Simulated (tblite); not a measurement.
**Geometry relaxation of CO₂**

The run: geometry relaxation of CO₂. Method and program: GFN1-xTB, R-SCC (tblite 0.8.0).

The geometry comes from this level: PBE0-D4/def2-TZVP.

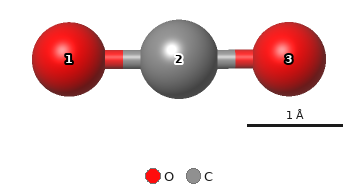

**Figure 1.** The starting structure (ball-and-stick view, seen on its broad side; atoms are numbered from 1 in the order of the input). Bond lengths as drawn: C–O 1.16 Å.

### Input file (job.py)
```python
# GFN1-xTB geometry optimisation
import json
import numpy as np
from tblite.interface import Calculator
from tblite.interface import symbols_to_numbers
from scipy.optimize import minimize

symbols = list(map(str, np.loadtxt("start.xyz", skiprows=2, usecols=0, dtype=str, ndmin=1)))
numbers = np.array(symbols_to_numbers(symbols))
positions = np.loadtxt("start.xyz", skiprows=2, usecols=(1, 2, 3), ndmin=2) / 0.5291772

calculator = Calculator("GFN1-xTB", numbers, positions, charge=0, uhf=0)
calculator.set("verbosity", 0)
calculator.set("accuracy", 0.01)
last, frames, energies, grads = [None], [], [], []

def fun(x):
    calculator.update(x.reshape(-1, 3))
    last[0] = calculator.singlepoint(last[0])
    return float(last[0].get('energy')), last[0].get('gradient').ravel()

def show(x):
    e, g = fun(x)
    frames.append(x.reshape(-1, 3).tolist())
    energies.append(e)
    grads.append(g.reshape(-1, 3).tolist())
    print(f"{len(energies) - 1:4d} {e:16.9f} {np.abs(g).max():12.3e} {np.linalg.norm(g):12.3e}")

print("step      energy/Eh       max grad     grad norm")
show(positions.ravel())
opt = minimize(fun, positions.ravel(), jac=True, method="BFGS", callback=show, options={"gtol": 3e-05, "maxiter": 500})
print("converged:", opt.success, "-", opt.message)
fun(opt.x)
wfn = last[0]
final = opt.x.reshape(-1, 3)
print("final geometry (angstrom)")
for s, p in zip(symbols, final * 0.529177210903):
    print(f"{s:<2} {p[0]:12.6f} {p[1]:12.6f} {p[2]:12.6f}")
print(f"Energy: {wfn.get('energy') * 2625.4996:.8f} kJ/mol")
eps = np.atleast_2d(wfn.get("orbital-energies")) * 27.211386
occ = np.atleast_2d(wfn.get("orbital-occupations"))
filled = occ.sum(axis=0) if eps.shape[0] == 1 else occ[0]
homo = np.nonzero(filled > 0.5)[0].max()
print("  MO   occupation   energy/eV")
for i in range(max(0, homo - 4), min(eps.shape[1], homo + 5)):
    print(f"{i + 1:4d} {filled[i]:10.4f} {eps[0, i]:12.4f}")
mu = wfn.get("dipole") * 2.541746
print(f"Dipole moment: {np.linalg.norm(mu):.4f} D, components " + " ".join(f"{c:.4f}" for c in mu))
q = wfn.get("charges")
print("Charges:", " ".join(f"{s}{i + 1}={c:+.4f}" for i, (s, c) in enumerate(zip(symbols, q))))
out = {k: np.asarray(wfn.get(k)).tolist() for k in ("energy", "gradient", "charges", "dipole", "orbital-energies", "orbital-occupations")}
out.update(symbols=symbols, positions=(positions * 0.529177210903).tolist(), final=final.tolist(), frames=frames, step_energies=energies, grads=grads, success=bool(opt.success))
json.dump(out, open("results.json", "w"))
```

### File start.xyz
```
3

O      0.371620    -1.091900     0.088230
C      0.000120     0.000050     0.000070
O     -0.371750     1.091850    -0.088290
```

Machine: 1 thread of Intel Xeon (Granite Rapids), 192 GiB of memory available, shared host.

Run as:
```bash
python job.py
```

### Output
```
step      energy/Eh       max grad     grad norm
   0    -11.544487392    3.484e-02    5.218e-02
   1    -11.545600899    7.322e-03    1.096e-02
   2    -11.545647412    4.588e-04    6.426e-04
   3    -11.545647571    1.119e-04    1.615e-04
   4    -11.545647575    2.124e-05    3.527e-05
converged: True - Optimization terminated successfully.
final geometry (angstrom)
O      0.366405    -1.076476     0.087001
C      0.000058     0.000024     0.000036
O     -0.366473     1.076452    -0.087027
Energy: -30313.09309093 kJ/mol
  MO   occupation   energy/eV
   4     2.0000     -19.6869
   5     2.0000     -19.6869
   6     2.0000     -17.9307
   7     2.0000     -16.3839
   8     2.0000     -16.3839
   9     0.0000      -6.8801
  10     0.0000      -6.8801
  11     0.0000       8.2845
  12     0.0000      44.2413
Dipole moment: 0.0006 D, components 0.0005 0.0002 0.0003
Charges: O1=-0.3746 C2=+0.7492 O3=-0.3746
```

### Trajectory as extended XYZ (Å, eV, eV/Å), 5 frames, from step=0 to step=4
```
3
Properties=species:S:1:pos:R:3:forces:R:3 step=0 energy=-314.14150
O     0.3716   -1.0919    0.0882   -0.6083   1.7916  -0.1440
C     0.0001    0.0001    0.0001   -0.0025  -0.0018  -0.0014
O    -0.3718    1.0918   -0.0883    0.6109  -1.7899   0.1455
3
Properties=species:S:1:pos:R:3:forces:R:3 step=1 energy=-314.17181
O     0.3654   -1.0735    0.0867    0.1291  -0.3765   0.0309
C     0.0001    0.0000    0.0001   -0.0023   0.0009  -0.0011
O    -0.3655    1.0734   -0.0868   -0.1269   0.3756  -0.0299
3
Properties=species:S:1:pos:R:3:forces:R:3 step=2 energy=-314.17307
O     0.3665   -1.0767    0.0870   -0.0072   0.0236  -0.0015
C     0.0001    0.0000    0.0001   -0.0006  -0.0034  -0.0006
O    -0.3665    1.0766   -0.0871    0.0077  -0.0201   0.0021
3
Properties=species:S:1:pos:R:3:forces:R:3 step=3 energy=-314.17308
O     0.3664   -1.0765    0.0870    0.0016  -0.0026   0.0006
C     0.0001    0.0000    0.0000   -0.0034   0.0057  -0.0012
O    -0.3665    1.0765   -0.0870    0.0018  -0.0032   0.0006
3
Properties=species:S:1:pos:R:3:forces:R:3 step=4 energy=-314.17308
O     0.3664   -1.0765    0.0870    0.0007   0.0000   0.0003
C     0.0001    0.0000    0.0000   -0.0011  -0.0006  -0.0006
O    -0.3665    1.0764   -0.0870    0.0004   0.0007   0.0003
```

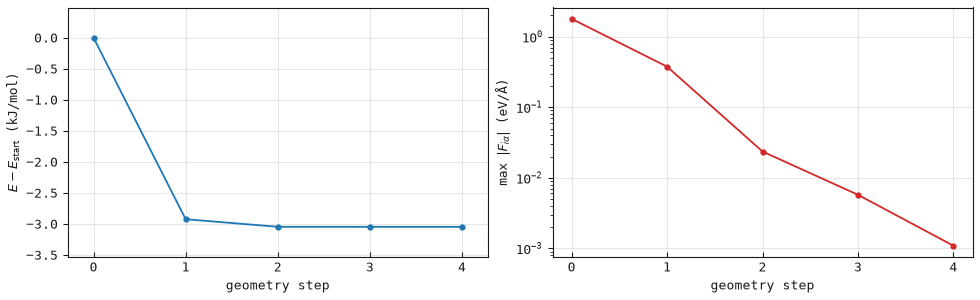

**Figure 2.** Progress of the relaxation, step by step (steps are counted from 0).

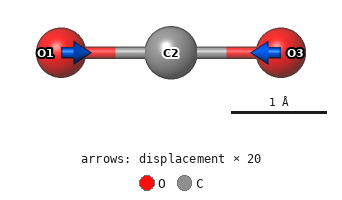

**Figure 3.** The starting structure with the displacements as blue arrows, magnified 20 times (ball-and-stick view, seen at a tilt). The two geometries are laid on each other by the best rigid fit. The energy falls by 3.05 kJ/mol in 4 geometry steps. The largest force component goes from 1.8 to 0.0011 eV/Å. The largest moves after the best rigid fit, 0.016 Å, are those of O1 and O3. C stays in place. Among the contacts that change: C2–O3 1.157 → 1.140 Å. (Atoms are counted from 1 in the order of the input.)

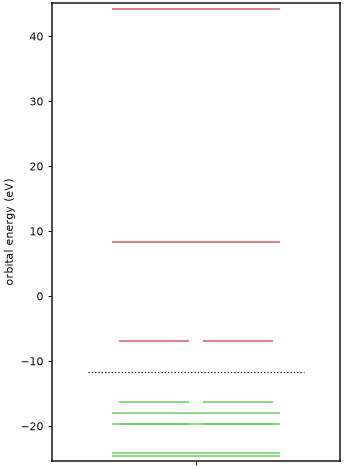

**Figure 4.** Orbital energies near the frontier; the dotted line parts filled from empty levels, and levels within 0.02 eV of each other stand side by side. Highest filled −16.38 eV, lowest empty −6.88 eV, 9.50 eV apart.

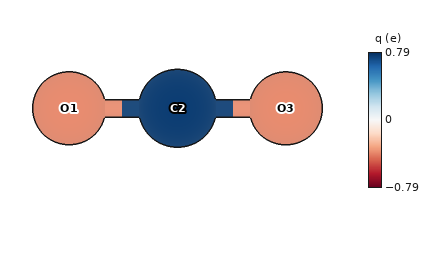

**Figure 5.** Mulliken charges, as the colour of each atom (ball-and-stick view, seen on its broad side; atoms are numbered from 1 in the order of the input). By element: O −0.37 and C +0.75 e.

### Results in brief

| quantity | value |
| --- | --- |
| outcome | converged |
| total energy | −11.545648 hartree |
| basis functions | 12 |
| largest force | 0.001 eV/Å |
| HOMO | −16.38 eV |
| LUMO | −6.88 eV |
| dipole moment | 0.00 D |
| peak memory | 0.085 GiB |

Time and hardware: the tblite run behind this (3 atoms in its input) took 0.38 s of wall time on one thread of Intel Xeon 6975P-C (Granite Rapids). The machine was shared with other jobs, which can slow a run.
